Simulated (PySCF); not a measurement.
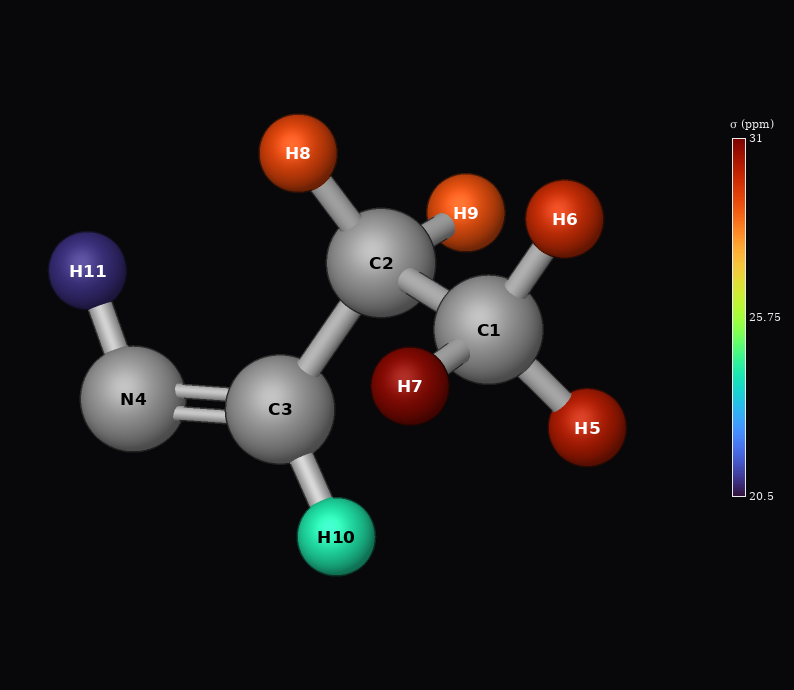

Atoms are coloured by their isotropic NMR shieldings (H only, the others grey). Geometry: a frame of a GFN2-xTB molecular-dynamics simulation, not a minimum. Properties computed with GIAO PBE0/pcSseg-1 NMR shielding, non-relativistic, gas phase (PySCF 2.14.0).

Give the isotropic NMR shieldings of the H atoms atom by atom.

```json
{"atom": "H5", "σ (ppm)": "30.18"}
{"atom": "H6", "σ (ppm)": "29.75"}
{"atom": "H7", "σ (ppm)": "30.78"}
{"atom": "H8", "σ (ppm)": "29.25"}
{"atom": "H9", "σ (ppm)": "29.05"}
{"atom": "H10", "σ (ppm)": "24.18"}
{"atom": "H11", "σ (ppm)": "20.92"}
```

Timing: the PBE0/pcSseg-1 NMR shielding run behind this (11 atoms in its input) took 4.8 s on one thread of Arm Neoverse V2, with a peak memory of 0.49 GiB. The host was shared, so the time is rough.
